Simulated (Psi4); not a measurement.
# Single-point calculation of SiNH2Cl2O

System: SiNH2Cl2O, multiplicity 2.
Method: HF/cc-pVTZ, UHF (Psi4 1.11).

The geometry comes from this level: PBE0-D4/def2-TZVP.

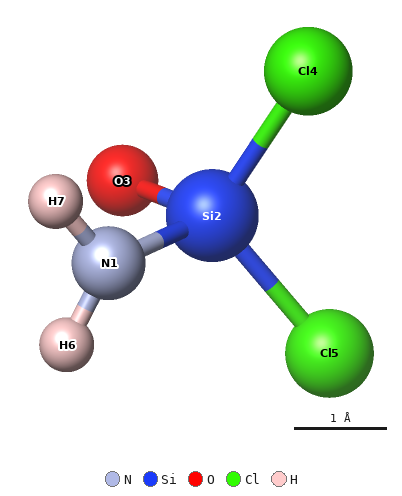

*The input geometry (ball-and-stick view, seen at a tilt; atoms are numbered from 1 in the order of the input).*

## Key numbers

```tsv
quantity	value
outcome	converged
total energy	−1338.655776 hartree
basis functions	190
⟨S²⟩	0.759
dipole moment	1.79 D
hardware	1 thread of AMD EPYC (Zen 3), 16 GiB of memory available, shared host
wall time	11 s
peak memory	0.46 GiB
```

## Input (cl2h2nosi.dat)
```
memory 1600 mb

molecule m {
  0 2
  N      0.430000    -0.083200     0.976600
  Si    -0.271600     0.056200    -0.572500
  O      0.783100    -0.791700    -1.455700
  Cl    -2.137300    -0.738800    -0.562700
  Cl    -0.384500     2.009200    -1.107200
  H      1.264300     0.438800     1.199800
  H      0.377400    -0.958600     1.475900
  units angstrom
  symmetry c1
}

set {
  basis cc-pVTZ
  reference uhf
  scf_type df
  scf_initial_accelerator none
}

energy("scf")
print_variables()
```

Command:
```bash
psi4 cl2h2nosi.dat cl2h2nosi.out -n 1
```

## Log
```
Psi4 1.11 release

   => Loading Basis Set <=

    Name: CC-PVTZ
    Role: ORBITAL
    Keyword: BASIS

         ---------------------------------------------------------
                                   SCF
                              UHF Reference
                        1 Threads,   1525 MiB Core
         ---------------------------------------------------------

  ==> Geometry <==

    Molecular point group: c1
    Full point group: C1

    Geometry (in Angstrom), charge = 0, multiplicity = 2:

       Center              X                  Y                   Z               Mass
    ------------   -----------------  -----------------  -----------------  -----------------
         N            1.011717125787    -0.326754666450     1.602507162987    14.003074004430
         SI           0.310117125787    -0.187354666450     0.053407162987    27.976926534650
         O            1.364817125787    -1.035254666450    -0.829792837013    15.994914619570
         CL          -1.555582874213    -0.982354666450     0.063207162987    34.968852682000
         CL           0.197217125787     1.765645333550    -0.481292837013    34.968852682000
         H            1.846017125787     0.195245333550     1.825707162987     1.007825032230
         H            0.959117125787    -1.202154666450     2.101807162987     1.007825032230

  Running in c1 symmetry.

  Rotational constants: A =      0.09813  B =      0.06851  C =      0.05430 [cm^-1]
  Rotational constants: A =   2941.92068  B =   2053.81923  C =   1628.02186 [MHz]
  Nuclear repulsion =  364.152728651260588

  Charge       = 0
  Multiplicity = 2
  Electrons    = 65
  Nalpha       = 33
  Nbeta        = 32

  ==> Algorithm <==

  SCF Algorithm Type is DF.
  DIIS enabled.
  MOM disabled.
  Fractional occupation disabled.
  Guess Type is SAD.
  Energy threshold   = 1.00e-06
  Density threshold  = 1.00e-06
  Integral threshold = 1.00e-12

  ==> Primary Basis <==

  Basis Set: CC-PVTZ
    Blend: CC-PVTZ
    Number of shells: 68
    Number of basis functions: 190
    Number of Cartesian functions: 217
    Spherical Harmonics?: true
    Max angular momentum: 3

   => Loading Basis Set <=

    Name: (CC-PVTZ AUX)
    Role: JKFIT
    Keyword: DF_BASIS_SCF

  ==> Integral Setup <==

  DFHelper Memory: AOs need 0.166 GiB; user supplied 1.118 GiB.
  SCF_SUBTYPE=INCORE selected. In-core MEM_DF algorithm will be used.
  Using in-core AOs.

  ==> MemDFJK: Density-Fitted J/K Matrices <==

    J tasked:                   Yes
    K tasked:                   Yes
    wK tasked:                   No
    Memory [MiB]:              1144
    Algorithm:                 Core
    Schwarz Cutoff:           1E-12
    Mask sparsity (%):       0.3712
    Fitting Condition:        1E-10

   => Auxiliary Basis Set <=

  Basis Set: (CC-PVTZ AUX)
    Blend: CC-PVTZ-JKFIT
    Number of shells: 181
    Number of basis functions: 581
    Number of Cartesian functions: 697
    Spherical Harmonics?: true
    Max angular momentum: 4

  Minimum eigenvalue in the overlap matrix is 1.5289311833E-03.
  Reciprocal condition number of the overlap matrix is 2.5200332437E-04.
    Using symmetric orthogonalization.

  ==> Pre-Iterations <==

  SCF Guess: Superposition of Atomic Densities via on-the-fly atomic UHF (no occupation information).

   -------------------------
    Irrep   Nso     Nmo
   -------------------------
     A        190     190
   -------------------------
    Total     190     190
   -------------------------

  ==> Iterations <==

                           Total Energy        Delta E     RMS |[F,P]|

   @DF-UHF iter SAD: -1337.86016772285052   -1.33786e+03   0.00000e+00
   @DF-UHF iter   1: -1338.15907264219072   -2.98905e-01   4.25070e-03 DIIS
   @DF-UHF iter   2: -1338.10419941079203    5.48732e-02   5.66206e-03 DIIS
   @DF-UHF iter   3: -1338.59698420216955   -4.92785e-01   1.41878e-03 DIIS
   @DF-UHF iter   4: -1338.63997798291348   -4.29938e-02   6.89920e-04 DIIS
   @DF-UHF iter   5: -1338.65120828907857   -1.12303e-02   2.44334e-04 DIIS
   @DF-UHF iter   6: -1338.65436271214799   -3.15442e-03   7.92252e-05 DIIS
   @DF-UHF iter   7: -1338.65487102908469   -5.08317e-04   4.80969e-05 DIIS
   @DF-UHF iter   8: -1338.65509170530686   -2.20676e-04   3.72181e-05 DIIS
   @DF-UHF iter   9: -1338.65527248780154   -1.80782e-04   2.49461e-05 DIIS
   @DF-UHF iter  10: -1338.65538108667033   -1.08599e-04   1.96885e-05 DIIS
   @DF-UHF iter  11: -1338.65547370732247   -9.26207e-05   1.47745e-05 DIIS
   @DF-UHF iter  12: -1338.65555112953120   -7.74222e-05   1.06910e-05 DIIS
   @DF-UHF iter  13: -1338.65558022526898   -2.90957e-05   9.49250e-06 DIIS
   @DF-UHF iter  14: -1338.65560199827655   -2.17730e-05   8.92441e-06 DIIS
   @DF-UHF iter  15: -1338.65563775715873   -3.57589e-05   8.08167e-06 DIIS
   @DF-UHF iter  16: -1338.65569709769511   -5.93405e-05   6.50030e-06 DIIS
   @DF-UHF iter  17: -1338.65575711230599   -6.00146e-05   4.45483e-06 DIIS
   @DF-UHF iter  18: -1338.65577053456514   -1.34223e-05   2.31817e-06 DIIS
   @DF-UHF iter  19: -1338.65577629140512   -5.75684e-06   1.83003e-06 DIIS
   @DF-UHF iter  20: -1338.65577643608708   -1.44682e-07   6.75792e-07 DIIS
  Energy and wave function converged.

  ==> Post-Iterations <==

   @Spin Contamination Metric:   8.915943819E-03
   @S^2 Expected:                7.500000000E-01
   @S^2 Observed:                7.589159438E-01
   @S   Expected:                5.000000000E-01
   @S   Observed:                5.000000000E-01

    Orbital Energies [Eh]
    ---------------------

    Alpha Occupied:

       1A   -104.846984     2A   -104.846952     3A    -68.887856
       4A    -20.637742     5A    -15.563832     6A    -10.574076
       7A    -10.574046     8A     -8.040588     9A     -8.040559
      10A     -8.039425    11A     -8.039395    12A     -8.039306
      13A     -8.039277    14A     -6.225047    15A     -4.333115
      16A     -4.332421    17A     -4.332066    18A     -1.399744
      19A     -1.173880    20A     -1.124729    21A     -1.105227
      22A     -0.737418    23A     -0.690543    24A     -0.688037
      25A     -0.633917    26A     -0.606663    27A     -0.583866
      28A     -0.538358    29A     -0.505540    30A     -0.498986
      31A     -0.482929    32A     -0.469231    33A     -0.445898

    Alpha Virtual:

      34A      0.129124    35A      0.164790    36A      0.186170
      37A      0.207947    38A      0.212279    39A      0.255872
      40A      0.261992    41A      0.317527    42A      0.324910
      43A      0.326046    44A      0.371328    45A      0.394099
      46A      0.422516    47A      0.475440    48A      0.476510
      49A      0.482905    50A      0.508509    51A      0.520551
      52A      0.535145    53A      0.561289    54A      0.588958
      55A      0.637473    56A      0.650363    57A      0.654250
      58A      0.660194    59A      0.689585    60A      0.697995
      61A      0.717374    62A      0.721465    63A      0.791511
      64A      0.794222    65A      0.831318    66A      0.834102
      67A      0.878523    68A      0.905014    69A      0.905420
      70A      0.927469    71A      0.938156    72A      0.954842
      73A      1.000523    74A      1.005648    75A      1.130173
      76A      1.134110    77A      1.153651    78A      1.162796
      79A      1.196075    80A      1.262588    81A      1.277475
      82A      1.308538    83A      1.353395    84A      1.414321
      85A      1.424340    86A      1.432590    87A      1.439671
      88A      1.496967    89A      1.500052    90A      1.513151
      91A      1.577563    92A      1.588999    93A      1.637361
      94A      1.790485    95A      1.809271    96A      1.832180
      97A      1.875379    98A      1.895974    99A      1.965123
     100A      2.016184   101A      2.047132   102A      2.191100
     103A      2.237881   104A      2.250681   105A      2.268851
     106A      2.271555   107A      2.311975   108A      2.326570
     109A      2.328719   110A      2.335195   111A      2.343540
     112A      2.356249   113A      2.394862   114A      2.398022
     115A      2.409076   116A      2.418583   117A      2.447494
     118A      2.497421   119A      2.510018   120A      2.512196
     121A      2.555628   122A      2.568223   123A      2.587030
     124A      2.592718   125A      2.610928   126A      2.631268
     127A      2.642281   128A      2.646409   129A      2.754854
     130A      2.860876   131A      2.868909   132A      2.895657
     133A      2.913677   134A      2.967647   135A      3.021319
     136A      3.073080   137A      3.093875   138A      3.230159
     139A      3.440960   140A      3.482984   141A      3.514916
     142A      3.544628   143A      3.601846   144A      3.745008
     145A      3.767107   146A      3.860774   147A      3.946866
     148A      4.005563   149A      4.021513   150A      4.141688
     151A      4.218009   152A      4.229330   153A      4.273932
     154A      4.284812   155A      4.376169   156A      4.378692
     157A      4.453959   158A      4.549544   159A      4.604278
     160A      4.702955   161A      4.722270   162A      4.949727
     163A      5.092860   164A      5.147349   165A      5.325697
     166A      5.422277   167A      5.443843   168A      5.459366
     169A      5.503746   170A      5.520643   171A      5.623868
     172A      5.638817   173A      5.684736   174A      5.704645
     175A      5.756679   176A      5.839587   177A      5.947996
     178A      6.041469   179A      6.093294   180A      6.119336
     181A      6.290057   182A      6.431844   183A      6.745657
     184A      6.753686   185A      7.081566   186A      7.105984
     187A      7.236513   188A      7.254364   189A      9.436079
     190A     12.659335

    Beta Occupied:

       1A   -104.846981     2A   -104.846949     3A    -68.888435
       4A    -20.600233     5A    -15.560408     6A    -10.574077
       7A    -10.574048     8A     -8.040639     9A     -8.040611
      10A     -8.039359    11A     -8.039331    12A     -8.039286
      13A     -8.039258    14A     -6.225905    15A     -4.333642
      16A     -4.333640    17A     -4.332929    18A     -1.252954
      19A     -1.158290    20A     -1.122275    21A     -1.105220
      22A     -0.718496    23A     -0.688242    24A     -0.609928
      25A     -0.588331    26A     -0.584008    27A     -0.520134
      28A     -0.504491    29A     -0.493893    30A     -0.479853
      31A     -0.467665    32A     -0.437245

    Beta Virtual:

      33A      0.042944    34A      0.130818    35A      0.186625
      36A      0.191841    37A      0.213882    38A      0.215313
      39A      0.256889    40A      0.275024    41A      0.321556
      42A      0.324183    43A      0.328399    44A      0.371034
      45A      0.395562    46A      0.429690    47A      0.475704
      48A      0.483902    49A      0.492053    50A      0.510755
      51A      0.520562    52A      0.542352    53A      0.562630
      54A      0.592250    55A      0.643099    56A      0.650614
      57A      0.661248    58A      0.663241    59A      0.689960
      60A      0.720539    61A      0.721955    62A      0.724238
      63A      0.792037    64A      0.803620    65A      0.834256
      66A      0.837049    67A      0.888217    68A      0.913574
      69A      0.918757    70A      0.942356    71A      0.955388
      72A      0.979693    73A      1.009619    74A      1.010808
      75A      1.134576    76A      1.148931    77A      1.153928
      78A      1.167016    79A      1.199019    80A      1.264888
      81A      1.281804    82A      1.312890    83A      1.358732
      84A      1.424663    85A      1.424792    86A      1.432725
      87A      1.453385    88A      1.503314    89A      1.507151
      90A      1.521611    91A      1.592486    92A      1.592861
      93A      1.652443    94A      1.804661    95A      1.826244
      96A      1.866457    97A      1.900489    98A      1.906953
      99A      1.983255   100A      2.019969   101A      2.069904
     102A      2.195886   103A      2.246472   104A      2.250770
     105A      2.269297   106A      2.272079   107A      2.321072
     108A      2.327043   109A      2.328953   110A      2.335604
     111A      2.349337   112A      2.358745   113A      2.394960
     114A      2.398263   115A      2.409822   116A      2.419834
     117A      2.456100   118A      2.510319   119A      2.517083
     120A      2.525389   121A      2.555995   122A      2.569926
     123A      2.589137   124A      2.593097   125A      2.613859
     126A      2.632074   127A      2.647800   128A      2.648150
     129A      2.756178   130A      2.862203   131A      2.872109
     132A      2.899310   133A      2.913710   134A      2.969001
     135A      3.022516   136A      3.074284   137A      3.094247
     138A      3.234773   139A      3.442225   140A      3.486471
     141A      3.515613   142A      3.544879   143A      3.605925
     144A      3.744907   145A      3.767149   146A      3.861768
     147A      3.947438   148A      4.008027   149A      4.024203
     150A      4.198270   151A      4.226225   152A      4.231429
     153A      4.288836   154A      4.335982   155A      4.378457
     156A      4.404419   157A      4.458331   158A      4.551424
     159A      4.615255   160A      4.709413   161A      4.723697
     162A      4.954313   163A      5.101812   164A      5.152859
     165A      5.332753   166A      5.429515   167A      5.461243
     168A      5.467600   169A      5.559984   170A      5.571119
     171A      5.662982   172A      5.669371   173A      5.695494
     174A      5.726848   175A      5.789508   176A      5.846169
     177A      5.951383   178A      6.043132   179A      6.095822
     180A      6.122640   181A      6.291353   182A      6.432649
     183A      6.832974   184A      6.840958   185A      7.121784
     186A      7.164024   187A      7.238846   188A      7.284727
     189A      9.476512   190A     12.661715

    Final Occupation by Irrep:
              A
    DOCC [    32 ]
    SOCC [     1 ]
    NA   [    33 ]
    NB   [    32 ]

  @DF-UHF Final Energy: -1338.65577643608708

   => Energetics <=

    Nuclear Repulsion Energy =            364.1527286512605883
    One-Electron Energy =               -2576.4524658411078235
    Two-Electron Energy =                 873.6439607537600978
    Total Energy =                      -1338.6557764360873080

  UHF NO Occupations:
  HONO-2 :   31  A 1.9985021
  HONO-1 :   32  A 1.9982269
  HONO-0 :   33  A 1.0000000
  LUNO+0 :   34  A 0.0017731
  LUNO+1 :   35  A 0.0014979
  LUNO+2 :   36  A 0.0007008
  LUNO+3 :   37  A 0.0004373

Computation Completed

Properties will be evaluated at   0.000000,   0.000000,   0.000000 [a0]

Properties computed using the SCF density matrix

 Multipole Moments:

 ------------------------------------------------------------------------------------
     Multipole            Electronic (a.u.)      Nuclear  (a.u.)        Total (a.u.)
 ------------------------------------------------------------------------------------

 L = 1.  Multiply by 2.5417464519 to convert [e a0] to [Debye]
 Dipole X            :         -3.5273818            3.8836011            0.3562192
 Dipole Y            :          1.5603752           -1.6691069           -0.1087316
 Dipole Z            :         -3.4611579            4.0571770            0.5960190
 Magnitude           :                                                    0.7028182

 ------------------------------------------------------------------------------------

	total time  =         10 seconds =       0.17 minutes

  Variable Map:
  ----------------------------------------------------------------------------
  "CURRENT ENERGY"           =>   -1338.655776436087
  "CURRENT REFERENCE ENERGY" =>   -1338.655776436087
  "DD SOLVATION ENERGY"      =>       0.000000000000
  "HF KINETIC ENERGY"        =>    1338.600097422892
  "HF POTENTIAL ENERGY"      =>   -2677.255873858980
  "HF TOTAL ENERGY"          =>   -1338.655776436087
  "HF VIRIAL RATIO"          =>       2.000041594957
  "NUCLEAR REPULSION ENERGY" =>     364.152728651261
  "ONE-ELECTRON ENERGY"      =>   -2576.452465841108
  "PCM POLARIZATION ENERGY"  =>       0.000000000000
  "PE ENERGY"                =>       0.000000000000
  "SCF ITERATION ENERGY"     =>   -1338.655776436087
  "SCF ITERATIONS"           =>      20.000000000000
  "SCF TOTAL ENERGY"         =>   -1338.655776436087
  "TWO-ELECTRON ENERGY"      =>     873.643960753760

  Array Variable Map:
  ----------------------------------------------------------------------------
  "CURRENT DIPOLE"           =>       0.356219217599 ... 0.596019028374 1 by 3
  "SCF DIPOLE"               =>       0.356219217599 ... 0.596019028374 1 by 3
  "SCF TOTAL ENERGIES"       =>   -1337.860167722851 ... -1338.655776436087 1 by 21

    Psi4 run time: 0:00:09.62
```
